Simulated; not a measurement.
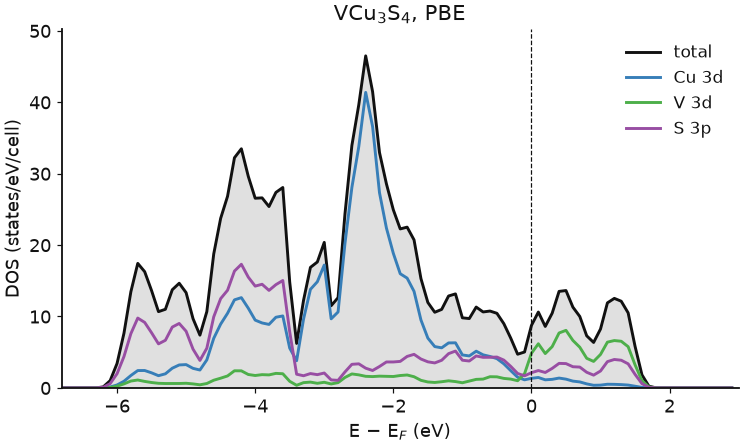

Density of states. Energies are counted from the Fermi level. The partial curves are projected on Löwdin-orthogonalised atomic shells.

Input of the run:

```
crystal:
  lattice:
    - [-5.394403, 5.394868, -0.036933]
    - [-0.099582, 5.332219, -5.604442]
    - [-5.331934, 0.099402, -5.604621]
  atoms:
    - { symbol: Cu, position: [0.9837284414, 0.0088341441, 0.0099596902] }
    - { symbol: Cu, position: [0.4960369983, 0.5133759247, 0.5143573509] }
    - { symbol: V, position: [0.2680913414, 0.7291320982, 0.2352910417] }
    - { symbol: Cu, position: [0.7477987216, 0.2532066418, 0.7528857521] }
    - { symbol: V, position: [0.2680043228, 0.2343514954, 0.7301624079] }
    - { symbol: Cu, position: [0.7477749064, 0.7518901082, 0.254176881] }
    - { symbol: Cu, position: [0.3157108854, 0.7777496729, 0.778842136] }
    - { symbol: Cu, position: [0.6291553243, 0.2765394722, 0.2775518161] }
    - { symbol: S, position: [0.6164207075, 0.6302715352, 0.1269286445] }
    - { symbol: S, position: [0.1307723745, 0.1327994428, 0.6230367704] }
    - { symbol: S, position: [0.1371820664, 0.6051653446, 0.6060813283] }
    - { symbol: S, position: [0.616266929, 0.1182165606, 0.1192223578] }
    - { symbol: S, position: [0.6163495442, 0.1259851552, 0.6312883363] }
    - { symbol: S, position: [0.1307997717, 0.6219248208, 0.1338697673] }
    - { symbol: S, position: [0.648081087, 0.6191488756, 0.6201026546] }
    - { symbol: S, position: [0.1565845531, 0.1004054962, 0.1014052216] }
basis:
  ecutwfc: 420
kpoints:
  mp_grid: { grid: [5, 6, 6] }
hamiltonian:
  xc: pbe
scf:
  occupations: { method: gaussian, width: 0.1 }
  n_extra_bands: 8
output:
  forces: true
  stress: true
  eigenvalues: true
  populations: true
  dos:
    method: { smearing: { sigma: 0.1, scheme: gaussian } }
    projected: true
    de: 0.02
  write_density: true
  write_potential: true
  elf: true
  volumetric_format: npy
```

Command:
```bash
dft run input.yaml --threads 4 --pin off --max-ram 9216MiB --backend cpu --events-out ev --progress --plain --runs-dir out
```

Q: What is the density of states at the Fermi level?

A: It is a metal. The density of states at the Fermi level isn't well fixed here: it changes fast, and within 0.3 eV it runs from 4.7 to 11 per eV and cell.

Q: Which states dominate at the Fermi level?

A: By projected weight, the states within 0.3 eV of the Fermi level are V 3d (45 %), S 3p (30 %) and Cu 3d (20 %).

Q: Where is the tallest peak in the window, and which states make it?

A: The tallest peak in the window is at −2.4 eV; by projected weight it is Cu 3d (85 %).

The run has no spin polarisation, so a magnetic state may lie lower. The structure was built from a prototype or by substitution, so it need not be a known phase.

Timing: the PBE single point behind this (16 atoms in its input) took 2.7 min of wall time on 4 threads of Arm Neoverse V1, with a peak memory of 2.4 GiB. The host was shared, so the time is rough. The program was a development build.
